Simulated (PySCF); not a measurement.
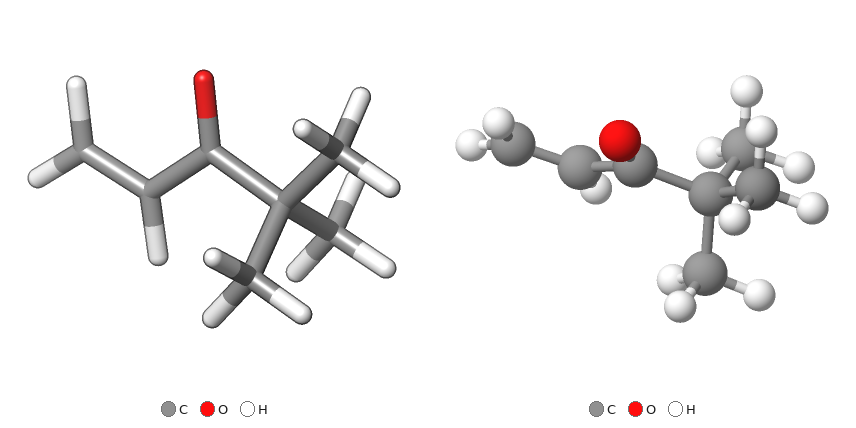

Both panels show the same species.

Computed geometry: PBE0-D3(BJ)/def2-SVP optimisation. No frequency run is at hand to confirm it as a minimum.

Question: Give the formula.

Answer: C₇H₁₂O, 20 atoms: 7 carbon, 12 hydrogen and 1 oxygen.

Question: Does it have rings?

Answer: It has no ring.

Question: Write the SMILES.

Answer: C=CC(=O)C(C)(C)C

Run time: the PBE0-D3(BJ)/def2-SVP geometry optimisation behind this (20 atoms in its input) needed 56 s of wall time on one thread (processor not recorded).
